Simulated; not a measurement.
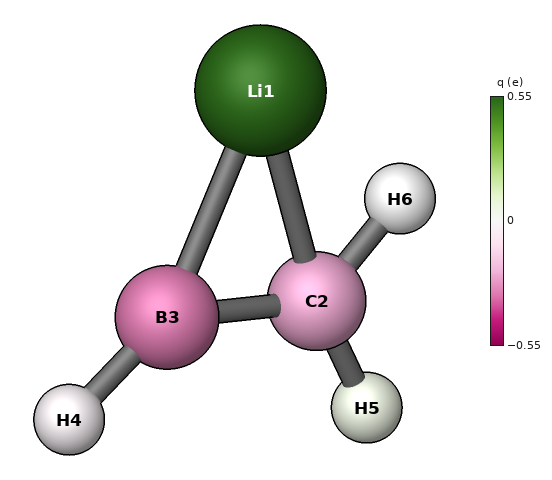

Atoms are coloured by their Mulliken charges. The species is neutral and a spin doublet. The computed structure is the end point of a PBE-D4/def2-SVP optimisation. No frequency run is at hand to confirm it as a minimum. Properties computed with UKS PBE-D4/def2-SVP.

List the Mulliken charges.

```
atom  value (e)
 Li1       0.53
  C2      −0.24
  B3      −0.32
  H4      −0.02
  H5       0.05
  H6       0.00
```

Mulliken values depend strongly on the basis set and can even reverse the polarity of a bond.

The run behind this (6 atoms in its input) took 4 s (wall time) on 2 threads of Intel Xeon 6975P-C. The host was shared with other jobs. The program was a development build.
